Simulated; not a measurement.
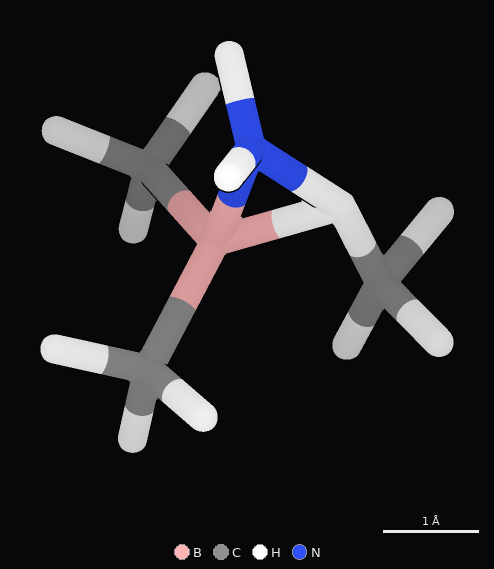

Starting structure of C₃H₁₂BN. A stick model, seen from a free direction.

The reaction that was planned forms B1–N6, C2–H5 and breaks B1–C2, H5–N6 (atoms numbered from 1 in input order).

Theory: RKS PBE0-D4/def2-SVP.

The input:
```yaml
crystal:
  periodic: [false, false, false]
  atoms:
    - {symbol: B, position_ang: [-0.088900, 0.132900, -0.125100]}
    - {symbol: C, position_ang: [0.781800, -0.967100, 1.106400]}
    - {symbol: C, position_ang: [0.606000, -0.092800, -1.560300]}
    - {symbol: C, position_ang: [-1.668900, -0.156300, -0.008900]}
    - {symbol: H, position_ang: [0.712700, 0.372900, 1.061400]}
    - {symbol: N, position_ang: [0.312600, 1.529900, 0.521800]}
    - {symbol: H, position_ang: [1.871300, -1.006900, 1.116100]}
    - {symbol: H, position_ang: [0.399300, -1.046400, 2.124200]}
    - {symbol: H, position_ang: [0.457500, -1.869700, 0.597900]}
    - {symbol: H, position_ang: [0.421300, -1.087200, -1.959700]}
    - {symbol: H, position_ang: [0.220200, 0.613200, -2.294100]}
    - {symbol: H, position_ang: [1.685900, 0.043800, -1.527200]}
    - {symbol: H, position_ang: [-2.037600, -0.056200, 1.011200]}
    - {symbol: H, position_ang: [-2.237600, 0.542100, -0.621100]}
    - {symbol: H, position_ang: [-1.935100, -1.154800, -0.348900]}
    - {symbol: H, position_ang: [-0.432500, 2.082100, 0.917600]}
    - {symbol: H, position_ang: [0.932200, 2.120400, -0.011200]}
basis:
  gaussian: {orbitals: def2-SVP}
hamiltonian: {xc: pbe0, dispersion: d4}
relax: {f_tol: 0.04, max_steps: 150, escape_saddle: false, constraints: [{distance: [0, 5]}, {distance: [1, 4]}, {distance: [0, 1]}, {distance: [4, 5]}]}
```

Launched with:
```bash
dft run in.yaml --threads 8 --pin off --events-out ev --progress --plain --max-ram 19148MiB
```

Question: Predict the outcome.

Answer: After 3 geometry steps the energy has fallen by 0.055 eV. The largest force component left free by the constraints goes from 0.76 to 0.024 eV/Å. The largest move after the best rigid fit is that of H9, 0.091 Å. By element the largest moves are H 0.091 Å, C 0.023 Å, B 0.020 Å, N 0.013 Å. Some distances before and after: B1–C3 1.610 → 1.598 Å, C2–H7 1.090 → 1.103 Å, N6–H16 1.008 → 1.014 Å, B1–H5 1.452 → 1.447 Å. Among the angles between lasting bonds that change: H5–C2–H9 143.0° → 139.6°. Cost: 5.5 s on 8 threads of Intel Xeon 6975P-C (shared host).

Step by step:

| step | E − E(0), eV | largest force component, eV/Å |
| --- | --- | --- |
| 0 | 0.0000 | 0.7619 |
| 1 | -0.0499 | 0.2456 |
| 2 | -0.0551 | 0.0448 |
| 3 | -0.0555 | 0.0244 |

The structure at the end:

```xyz
17

B    -0.0980    0.1452   -0.1378
C     0.7690   -0.9642    1.0879
C     0.6202   -0.0976   -1.5444
C    -1.6592   -0.1610    0.0101
H     0.7019    0.3760    1.0456
N     0.3075    1.5387    0.5141
H     1.8701   -1.0224    1.0989
H     0.3822   -1.0631    2.1158
H     0.4098   -1.8373    0.5277
H     0.4624   -1.1183   -1.9292
H     0.2010    0.5980   -2.2931
H     1.7097    0.0768   -1.5134
H    -2.0341   -0.0270    1.0397
H    -2.2296    0.5302   -0.6358
H    -1.9210   -1.1846   -0.3035
H    -0.4383    2.0861    0.9302
H     0.9467    2.1243   -0.0128
```

After the run, drawn alike:

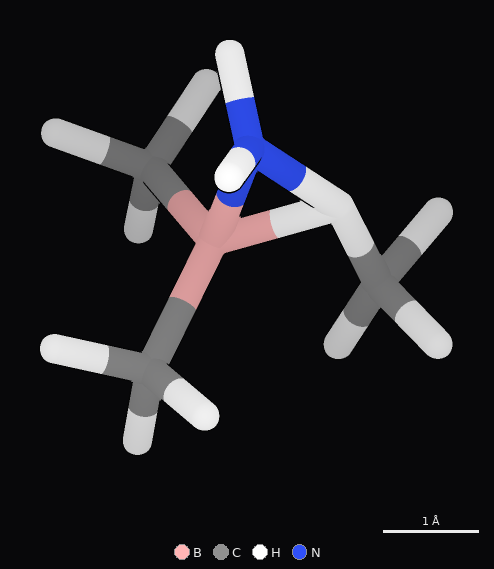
